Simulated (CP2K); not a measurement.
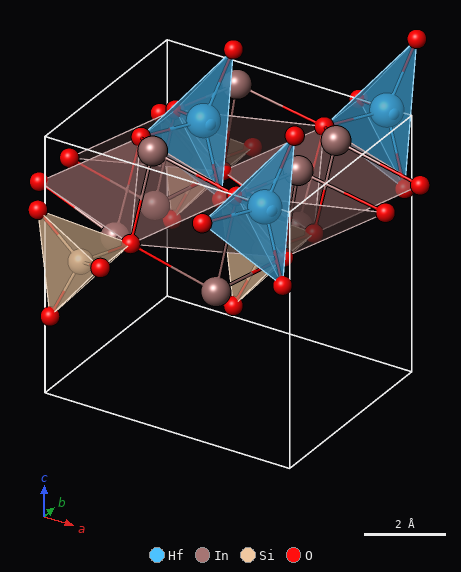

Crystalline HfIn4SiO6 (a generated structure, set up in Cm), before the relaxation. Style: polyhedral. Shown: the conventional cell (2 times the calculation's cell), slightly off an axis. Lengths and directions refer to the drawn axes.

The run lets cell and atoms move.

These are results of Kohn-Sham DFT of a periodic cell, PBE, GTH-PBE with UZH-TZVP basis (CP2K 2026.2), not measurements.

(k-point mesh 4 × 4 × 4; occupations fermi-dirac; smearing width 0.05 eV; target pressure 0 GPa; optimiser BFGS; no spin polarisation)

```
Hf In Si O
1.0
     6.44558    0.00000    0.00000
    -3.20770    5.59072    0.00000
    -0.77128   -1.33174    6.30872
Hf In Si O
1 4 1 6
Cartesian
  0.3225 0.5569 0.0575
  3.5538 2.6841 0.0516
  0.5595 4.4182 0.0516
  2.4326 0.5845 3.0533
  -0.7037 2.4008 3.0533
  2.4228 4.1834 2.8088
  3.2013 2.7811 2.4039
  0.8191 4.1608 2.4039
  -0.1337 -0.2308 1.8611
  2.6341 4.5481 4.3880
  2.2391 0.7124 0.4691
  -0.4964 2.2967 0.4691
```

> Where does the relaxation end?

The energy falls by 22.0 meV per cell of the calculation in 24 geometry steps. The largest force component goes from 0.45 to 0.028 eV/Å. The largest moves relative to the cell, 0.031 Å, are those of In atoms. By element the largest moves are In 0.031 Å, Hf 0.028 Å, O 0.025 Å, Si 0.008 Å. The drawn cell changes as follows: a 6.461 → 6.516 Å (+0.9 %), b 11.155 → 11.149 Å (−0.1 %), c 6.494 → 6.443 Å (−0.8 %), β 103.7° → 103.4°; the volume changes by +0.1 %. Some distances before and after: In–O 2.416 → 2.462 Å, In–O 2.650 → 2.625 Å, Hf–O 1.966 → 1.944 Å, In–O 2.462 → 2.485 Å. Bond angles that change, for instance: O–Hf–O 144.3° → 142.0°, Hf–O–Si 151.7° → 153.8°. Within 0.06 Å the space group is Cm at the start and Cm at the end; at a tighter tolerance small leftover displacements or strains of the cell lower it.

The end point in the same view:

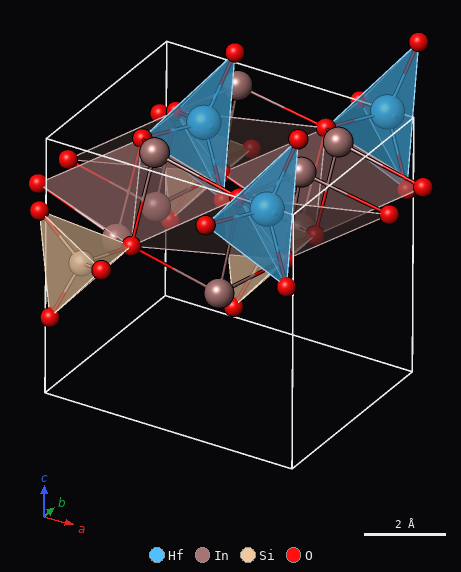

Time and hardware: the PBE cell relaxation behind this (12 atoms in its input) took 12 min of wall time on 6 MPI ranks of Intel Xeon 6975P-C (Granite Rapids). The command was `OMP_NUM_THREADS=1 mpirun -n 6 cp2k.psmp -i hfin4sio6_vcrelax.inp -o hfin4sio6_vcrelax.out`. The host was shared with other jobs, which can slow a run.
